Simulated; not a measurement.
# Zn in Cu(100), 2x2: scattering by a point defect, part 3 of 3

How strong a scatterer is Zn in Cu(100), 2x2, and does relaxation matter?

unnamed code; plane-wave DFT, PBE, PAW files; ballistic transport by layer matching (Landauer), zero bias; PAW set soft_1 (the session's first sound run).

So far, resistivity per at.% scaled from this dense plane, with the factor 3/4 for isotropic scattering (µΩ cm): step 3 (resistance at ideal sites) 0.555.

### Step 5. Transmission after relaxation, relaxed yes

The transmission is solved again on the relaxed atoms.

This step: plane-wave DFT, PBE, PAW files; ballistic transport by layer matching (Landauer), zero bias; PAW set soft_1.

The input, input.yaml:

```yaml
crystal:
  lattice:
    - [5.1123254594, 0.0, 0.0]
    - [0.0, 5.1123254594, 0.0]
    - [0.0, 0.0, 25.30472]
  atoms:
    - { symbol: Cu, position: [0.0, 0.0, 0.0357142857] }
    - { symbol: Cu, position: [0.0, 0.5, 0.0357142857] }
    - { symbol: Cu, position: [0.5, 0.0, 0.0357142857] }
    - { symbol: Cu, position: [0.5, 0.5, 0.0357142857] }
    - { symbol: Cu, position: [0.25, 0.25, 0.1071428571] }
    - { symbol: Cu, position: [0.25, 0.75, 0.1071428571] }
    - { symbol: Cu, position: [0.75, 0.25, 0.1071428571] }
    - { symbol: Cu, position: [0.75, 0.75, 0.1071428571] }
    - { symbol: Cu, position: [0.0, 0.0, 0.1785714286] }
    - { symbol: Cu, position: [0.0, 0.5, 0.1785714286] }
    - { symbol: Cu, position: [0.5, 0.0, 0.1785714286] }
    - { symbol: Cu, position: [0.5, 0.5, 0.1785714286] }
    - { symbol: Cu, position: [0.25, 0.25, 0.25] }
    - { symbol: Cu, position: [0.25, 0.75, 0.25] }
    - { symbol: Cu, position: [0.75, 0.25, 0.25] }
    - { symbol: Cu, position: [0.75, 0.75, 0.25] }
    - { symbol: Cu, position: [8.84646e-05, 8.84646e-05, 0.3211176748] }
    - { symbol: Cu, position: [8.84646e-05, 0.4999115354, 0.3211176748] }
    - { symbol: Cu, position: [0.4999115354, 8.84646e-05, 0.3211176748] }
    - { symbol: Cu, position: [0.4999115354, 0.4999115354, 0.3211176748] }
    - { symbol: Cu, position: [0.25, 0.25, 0.3921874829] }
    - { symbol: Cu, position: [0.25, 0.75, 0.3923329261] }
    - { symbol: Cu, position: [0.75, 0.25, 0.3923329261] }
    - { symbol: Cu, position: [0.75, 0.75, 0.3920314188] }
    - { symbol: Cu, position: [-0.0008469863, -0.0008469863, 0.4634288448] }
    - { symbol: Cu, position: [-0.0008469863, 0.5008469863, 0.4634288448] }
    - { symbol: Cu, position: [0.5008469863, -0.0008469863, 0.4634288448] }
    - { symbol: Cu, position: [0.5008469863, 0.5008469863, 0.4634288448] }
    - { symbol: Zn, position: [0.25, 0.25, 0.5355632299] }
    - { symbol: Cu, position: [0.25, 0.75, 0.5355642059] }
    - { symbol: Cu, position: [0.75, 0.25, 0.5355642059] }
    - { symbol: Cu, position: [0.75, 0.75, 0.5355651608] }
    - { symbol: Cu, position: [-0.0008391356, -0.0008391356, 0.6076995668] }
    - { symbol: Cu, position: [-0.0008391356, 0.5008391356, 0.6076995668] }
    - { symbol: Cu, position: [0.5008391356, -0.0008391356, 0.6076995668] }
    - { symbol: Cu, position: [0.5008391356, 0.5008391356, 0.6076995668] }
    - { symbol: Cu, position: [0.25, 0.25, 0.678956127] }
    - { symbol: Cu, position: [0.25, 0.75, 0.6787981005] }
    - { symbol: Cu, position: [0.75, 0.25, 0.6787981005] }
    - { symbol: Cu, position: [0.75, 0.75, 0.6790870883] }
    - { symbol: Cu, position: [0.0, 0.0, 0.75] }
    - { symbol: Cu, position: [0.0, 0.5, 0.75] }
    - { symbol: Cu, position: [0.5, 0.0, 0.75] }
    - { symbol: Cu, position: [0.5, 0.5, 0.75] }
    - { symbol: Cu, position: [0.25, 0.25, 0.8214285714] }
    - { symbol: Cu, position: [0.25, 0.75, 0.8214285714] }
    - { symbol: Cu, position: [0.75, 0.25, 0.8214285714] }
    - { symbol: Cu, position: [0.75, 0.75, 0.8214285714] }
    - { symbol: Cu, position: [0.0, 0.0, 0.8928571429] }
    - { symbol: Cu, position: [0.0, 0.5, 0.8928571429] }
    - { symbol: Cu, position: [0.5, 0.0, 0.8928571429] }
    - { symbol: Cu, position: [0.5, 0.5, 0.8928571429] }
    - { symbol: Cu, position: [0.25, 0.25, 0.9642857143] }
    - { symbol: Cu, position: [0.25, 0.75, 0.9642857143] }
    - { symbol: Cu, position: [0.75, 0.25, 0.9642857143] }
    - { symbol: Cu, position: [0.75, 0.75, 0.9642857143] }
kpoints:
  mp_grid: { grid: [4, 4, 1] }
hamiltonian:
  xc: pbe
  pseudopotentials: { kind: paw, paw: { folder: soft_1 } }
scf:
  occupations: { method: fermi_dirac, width: 0.1 }
output:
  transmission: { leads: [[0, 4]], kmesh: [8, 8], e_range: [-0.05, 0.05], de: 0.05 }
  write_potential: true
  write_density: true
  volumetric_format: npy
```

The run is started by

```
> dft run input.yaml --threads 4 --pin off --max-ram 15360MiB --backend cpu --events-out ev --progress --plain --runs-dir out
```

Numbers of over 12 decimals in the logs are rounded to 6 here.

Output:

```text
[...]
Crystal: 56 atoms, lattice volume = 661.361 Å³
Basis set: ecut = 420 eV, 12885 PW (Γ)
Bands: 635, of which v1, the nominal top of the filled ones, is band 529 counted from 1 (528 counted from 0)
Symmetry: 8 space group operations
[...]
k-points: 6 of 16
[...]
SCF iter   1: F=—  HF=-367764.275273 eV  |F-HF|=—  |Δ(HF+E_count)|=         —  Δρ=2.92e-1  dr2=1.20e3  ethr=3.10e-3  ⟨swp⟩=5.0  Hψ=13472  notcnv=0  defer=31
[...]
SCF iter  17: F=-367704.158672 eV  HF=-367704.158672 eV  |F-HF|=2.04e-8  |Δ(HF+E_count)|=   9.20e-9  Δρ=1.12e-6  dr2=2.55e-8  ethr=7.38e-12  ⟨swp⟩=2.0  Hψ=7015  notcnv=0
SCF 1 converged in 17 iterations: F = -367704.158672 eV  dr2 = 2.55e-8
[...]
transmission: 62 of 585 steps passed
transmission: 120 of 585 steps passed
[...]
transmission: 585 of 585 steps passed
SCF converged after 17 iterations
Free energy (F): -367704.158672 eV
[...]
Internal energy: -367703.409463 eV  (E = F + TS)
E sigma→0 (E₀):  -367703.784067 eV
Entropy (-TS):   -0.749210 eV (-13.379 meV/atom)
Fermi energy:    16.368380 eV
[...]
--- Band table (eV; the first three rows and the last of 6) ---
  k-point 0: bands = [... 525 lower, 15.8266, 15.8323, 15.9139, 15.9233, 15.9555, 15.9555, 15.9868, 15.9891, ... 102 higher]
  k-point 1: bands = [... 525 lower, 16.1873, 16.2641, 16.2787, 16.2918, 16.3149, 16.4423, 16.4490, 16.4947, ... 102 higher]
  k-point 2: bands = [... 525 lower, 16.7032, 16.7137, 16.7317, 16.7509, 16.7742, 16.7797, 16.7812, 16.7868, ... 102 higher]
  k-point 5: bands = [... 525 lower, 15.5760, 15.5760, 15.5846, 16.4931, 16.5266, 16.5266, 16.5431, 16.5449, ... 102 higher]
--- Transmission ---
  basis      : 225 plane waves across, 39 finite elements along
  points     : 15, standing for a mesh of 8 x 8
[...]
channels       : 3.703125e0 a spin
[...]
junction   : crystal 0 to crystal 0, 1.11 to 24.61 Å
    transmission   : 3.529264e0 a spin
[...]
```

Wall time 2.7 min (4 threads of Intel Xeon Platinum 8375C at 2.90GHz (Ice Lake), shared host); peak memory 6.6 GiB.

Numbers from this step:

* transmission per spin nearest the Fermi level: 3.529
* open channels per spin nearest the Fermi level: 3.703
* step of the lead's potential: 0.9 meV

Per spin. Table of transmission, zone mean by energy, zero at the Fermi level:

| energy (eV) | transmission, zone mean |
| --- | --- |
| -0.0500 | 3.49 |
| 0.0000 | 3.53 |
| 0.0500 | 3.54 |

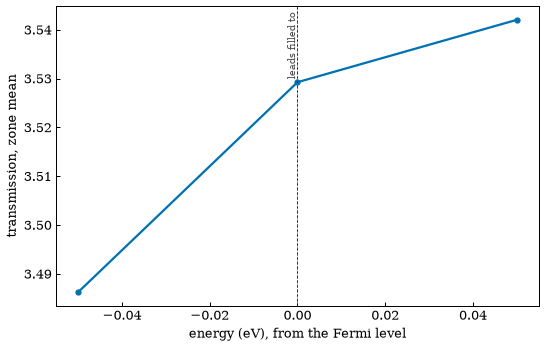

Transmission, zone mean against energy.

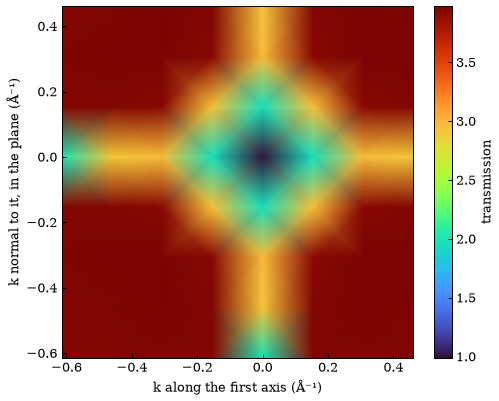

Transmission over k1 and k2. At 0.0000 eV from the Fermi level.

Over the solved energies the transmission per spin lies between 3.49 and 3.54, out of 3.70 channels of the lead on average (up to 3.70).

### Step 6. Resistance after relaxation

This step: plane-wave DFT, PBE, PAW files; ballistic transport by layer matching (Landauer), zero bias; area resistance of the defect plane and resistivity an atomic per cent; PAW set soft_1.

This step gave:

| Property | Result |
| --- | --- |
| area resistance | 0.04761 fΩ m² |
| T over the leads' mean channel count | 0.9503 |
| resistivity per at.% scaled from this dense plane, with the factor 3/4 for isotropic scattering | 0.7902 µΩ cm |

Averaged over the energies near the Fermi level, 95.0 % of the channels pass, which makes 0.0476 fΩ m², against 0.0334 on ideal sites.

### Step 7. What came out

| Quantity | Value |
| --- | --- |
| share of channels that pass, rigid | 0.965 |
| area resistance, rigid | 0.0334 fΩ m² |
| resistivity per at.% from the area resistance, times 3/4, rigid | 0.555 µΩ cm |
| share of channels that pass, relaxed | 0.950 |
| area resistance, relaxed | 0.0476 fΩ m² |
| resistivity per at.% from the area resistance, times 3/4, relaxed | 0.790 µΩ cm |

The plane of defects adds 0.048 fΩ m². Scaled to one atomic per cent that is 1.1 µΩ cm as it stands and 0.79 with the factor 3/4 for isotropic scattering on a spherical Fermi surface. These are rough estimates of the dilute value, not bounds. One Zn in each 2x2 cell reflects 5.0 % of the lead's channels. The relaxed cell differs by 42 % in resistance; between the two runs the lead's own channel count goes from 3.62 to 3.70, so sampling may have a part in it. The defects form a dense periodic sheet that scatters coherently, unlike a dilute random alloy. T and N are means over the solved energies nearest the Fermi level.

[Logs are printed without paths, hosts, clocks, repeated set-up lines and the standing remarks that a program may print on its own settings, such as how far it seeks lower states.]

[Hosts, paths, dates, database ids (printed as entryN), source tags and the programs' standing remarks are cut or masked in the printed files.]
